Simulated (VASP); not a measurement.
# Sulfur on Pd(100): states site by site

One sulfur atom for every 4 surface atoms of Pd(100), relaxed over three sites of a slab four layers thick. A PBEsol calculation by VASP (a plane-wave cutoff of 320 eV and 4 × 4 × 1 k-points). The lines show the states on the sulfur atom, the grey areas the mean over the Pd atoms of the surface layer.

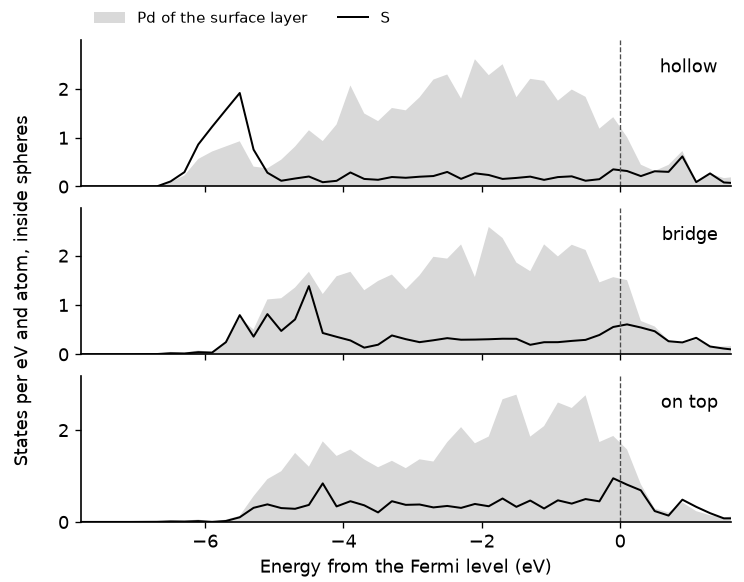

| site | energy above the lowest (eV) | shortest S–Pd distance (Å) | centre of the S states from −8 to 0 eV (eV) |
| --- | --- | --- | --- |
| hollow | 0.00 | 2.28 | −4.4 |
| bridge | 1.38 | 2.17 | −3.3 |
| on top | 2.61 | 2.10 | −2.6 |

Of these sites the hollow site has the lowest energy, 1.38 eV below the next, bridge. The centre of the sulfur states between −8 and 0 eV moves from −4.4 eV (hollow) to −2.6 eV (on top).

What the underlying runs cost (VASP, SCF, PBEsol, Pd16S, 17 atoms, k-mesh 4×4×1, cutoff 320 eV): 3 runs, 55 s to 1.8 min each, on 4 MPI ranks of AMD EPYC 7R43 (Zen 3), shared host.
